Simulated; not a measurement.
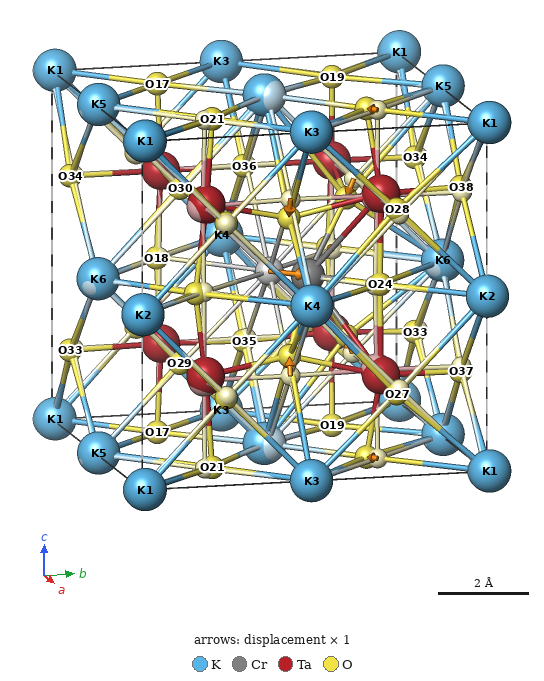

A relaxation of a defect cell of composition K7CrTa8O24 (cell charge +2). The starting structure is drawn faded, the final one solid; orange arrows show the displacements, at their true length.

The picture is a ball-and-stick view of the cell of the calculation (origin shifted), seen slightly off an axis.

Computed with an electronic-structure code, DFT, PBEsol, PAW, plane waves.

Input file:
```yaml
crystal:
  lattice:
    - [7.970878, 0.000000, 0.000000]
    - [0.000000, 7.970878, 0.000000]
    - [0.000000, 0.000000, 7.970878]
  atoms:
    - { symbol: K, position: [0.001134, 0.001245, 0.997898] }
    - { symbol: K, position: [0.997239, 0.004508, 0.500389] }
    - { symbol: K, position: [0.999458, 0.497238, 0.997165] }
    - { symbol: K, position: [0.999690, 0.502065, 0.498453] }
    - { symbol: K, position: [0.495007, 0.002211, 0.997260] }
    - { symbol: K, position: [0.501789, 0.002433, 0.497656] }
    - { symbol: K, position: [0.504953, 0.499468, 0.002411] }
    - { symbol: Cr, position: [0.502364, 0.503746, 0.497754], spin: 1 }
    - { symbol: Ta, position: [0.251720, 0.249114, 0.252414] }
    - { symbol: Ta, position: [0.253253, 0.250773, 0.750397] }
    - { symbol: Ta, position: [0.248610, 0.751619, 0.253988] }
    - { symbol: Ta, position: [0.252990, 0.748819, 0.751464] }
    - { symbol: Ta, position: [0.748774, 0.249979, 0.247881] }
    - { symbol: Ta, position: [0.750585, 0.245888, 0.747450] }
    - { symbol: Ta, position: [0.747086, 0.751503, 0.251094] }
    - { symbol: Ta, position: [0.750841, 0.752199, 0.751030] }
    - { symbol: O, position: [0.246856, 0.246944, 0.998016] }
    - { symbol: O, position: [0.249373, 0.250189, 0.499743] }
    - { symbol: O, position: [0.251885, 0.753183, 0.995089] }
    - { symbol: O, position: [0.251502, 0.752751, 0.496037] }
    - { symbol: O, position: [0.751317, 0.251350, 0.995302] }
    - { symbol: O, position: [0.749055, 0.249044, 0.500890] }
    - { symbol: O, position: [0.752360, 0.752472, 0.998039] }
    - { symbol: O, position: [0.751595, 0.745156, 0.494988] }
    - { symbol: O, position: [0.001519, 0.250795, 0.253283] }
    - { symbol: O, position: [0.006319, 0.247364, 0.749100] }
    - { symbol: O, position: [0.001072, 0.750425, 0.247038] }
    - { symbol: O, position: [0.997132, 0.751002, 0.747748] }
    - { symbol: O, position: [0.498209, 0.250748, 0.246713] }
    - { symbol: O, position: [0.501564, 0.250644, 0.748295] }
    - { symbol: O, position: [0.499662, 0.745771, 0.249225] }
    - { symbol: O, position: [0.497158, 0.750753, 0.749181] }
    - { symbol: O, position: [0.250174, 0.000907, 0.251143] }
    - { symbol: O, position: [0.250041, 0.000685, 0.750189] }
    - { symbol: O, position: [0.247878, 0.504263, 0.253881] }
    - { symbol: O, position: [0.249319, 0.503077, 0.750467] }
    - { symbol: O, position: [0.749731, 0.996661, 0.248394] }
    - { symbol: O, position: [0.751850, 0.997767, 0.748656] }
    - { symbol: O, position: [0.750797, 0.500196, 0.247674] }
    - { symbol: O, position: [0.746191, 0.501693, 0.753267] }
  symmetry: { detect: false }
kpoints:
  mp_grid: { grid: [1, 1, 1], shift: [0.25, 0.25, 0.25] }
hamiltonian:
  xc: pbesol
total_charge: 2
magnetization:
  spin_polarized: true
scf:
  occupations: { method: fermi_dirac, width: 0.01 }
relax:
  f_tol: 0.03
  max_steps: 80
  escape_saddle: false
  adjacent_minimum: "off"
output:
  forces: true
  eigenvalues: true
  populations: true
  charged_corrections: { epsilon: 200 }
```

Launched with:
```bash
dft run in.yaml --threads 7 --pin off --max-ram 13300MiB --runs-dir r --events-out ev --progress --plain
```

**Atoms of which element are displaced furthest, and by how much?**

Chromium: up to 1.00 Å, against 0.48 Å for oxygen.

**What happened in the run?**

The largest move is that of Cr8, 1.00 Å along [1 1 0]. By element the largest moves are Cr 1.00 Å, O 0.48 Å, Ta 0.16 Å, K 0.12 Å. The cell stays as it was. Some distances before and after: Cr8–O18 2.855 → 3.925 Å, Cr8–O24 2.766 → 1.873 Å, Cr8–O40 2.815 → 2.033 Å, Cr8–O32 2.810 → 2.033 Å. Among the angles between lasting bonds that change: Ta12–O32–Ta16 179.0° → 150.8°, Ta14–O40–Ta16 177.3° → 150.8°, Ta13–O39–Ta15 178.5° → 154.2°. After 11 geometry steps the energy has fallen by 3.670 eV per cell of the calculation. Largest force component: 1.1 eV/Å at the start, 0.014 eV/Å at the end.

Limits of the set-up: the periodic images lie only 8.0 Å apart, so the values are limited by the cell's size; the cell is charged, on a uniform background, and energies carry no finite-size correction.

The PBEsol relaxation behind this (40 atoms in its input) needed 87 s of wall time on 7 threads of Arm Neoverse V2. The host was shared, so the time is rough. The program was a development build.
